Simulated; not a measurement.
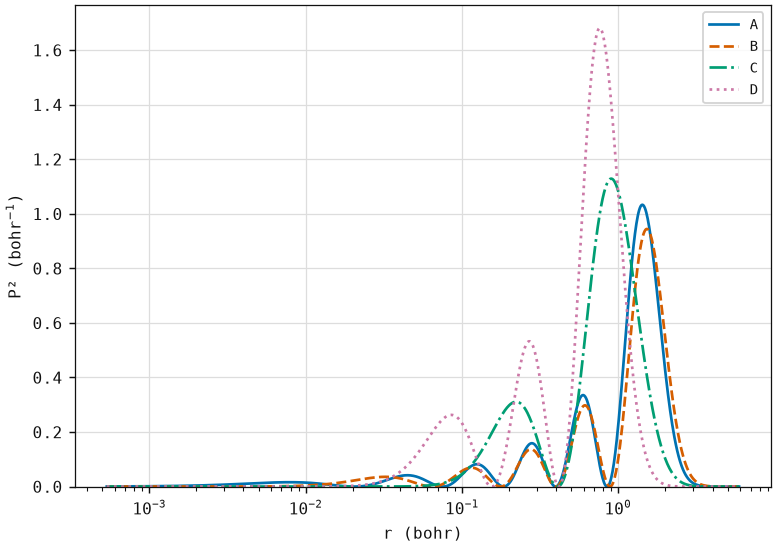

System: the plutonium ion Pu⁷⁺, configuration [Xe] 4f14 5d10 5f3 6s2 6p4 (high spin). Theory: non-relativistic Kohn-Sham, TPSS, spin-polarised, spherical densities, point nucleus (computed with the in-house radial solver).

```
Z 94
configuration [Hg] 5f3 6p4 7s0 6d0
relativity non-relativistic
functional tpss,tpss
spin polarised
nucleus point
```

The plot shows the radial probability densities P² of 6s up, 5d up, 5f up and 6p up.

### Which curve belongs to which orbital?

A is 6s up; B is 6p up; C is 5f up; D is 5d up. 5d up: outer maximum at 0.760 bohr, ⟨r⟩ = 0.830 bohr, 2 nodes, eigenvalue −206.2 eV; 5f up: outer maximum at 0.900 bohr, ⟨r⟩ = 1.07 bohr, 1 node, eigenvalue −98.4 eV; 6s up: outer maximum at 1.42 bohr, ⟨r⟩ = 1.50 bohr, 5 nodes, eigenvalue −117.4 eV; 6p up: outer maximum at 1.52 bohr, ⟨r⟩ = 1.61 bohr, 4 nodes, eigenvalue −100.2 eV.

The run behind this took 0.24 s (wall time) on one thread (processor not recorded).
